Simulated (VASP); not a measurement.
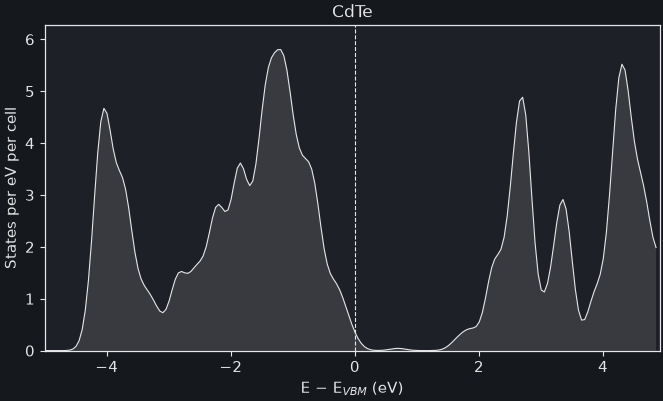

Density of states. Energies are counted from the top of the valence band. The curve is built from the levels of the k mesh with Gaussians 0.3 eV wide, which also blur the band edges.

System: CdTe, space group P6_3mc (No. 186), 4 atoms in the cell, wurtzite type.

```yaml
crystal:
  lattice:
    - [4.63411, 0.00000, 0.00000]
    - [-2.31705, 4.01326, 0.00000]
    - [0.00000, 0.00000, 7.59631]
  atoms:
    - { symbol: Cd, position: [0.33333, 0.66667, 0.00027] }
    - { symbol: Cd, position: [0.66667, 0.33333, 0.50027] }
    - { symbol: Te, position: [0.33333, 0.66667, 0.37473] }
    - { symbol: Te, position: [0.66667, 0.33333, 0.87473] }
```

Method: DFT, PBE, plane waves, PAW, 6×6×4 k mesh, 520 eV cutoff (VASP).

Metal or insulator, going by the density of states?

There is a gap; over the k points computed it is 0.69 eV (direct among those points).

How wide is the upper valence band?

The upper group of valence states starts about 4.2 eV under the valence-band top, with a gap beneath it; it holds about 12 electrons a cell.

Where is the tallest peak of the filled states in the window?

Within the window shown, the tallest peak of the filled states lies 1.2 eV under the valence-band top, at about 5.8 states per eV and cell.

Spin-orbit coupling is left out, which matters for Te.

The PBE single point behind this (4 atoms in its input) took 66 s on one MPI rank of Intel Xeon Platinum 8488C. Launch command: `mpirun -np 1 vasp_std`. The host was shared with other jobs, which can slow a run.
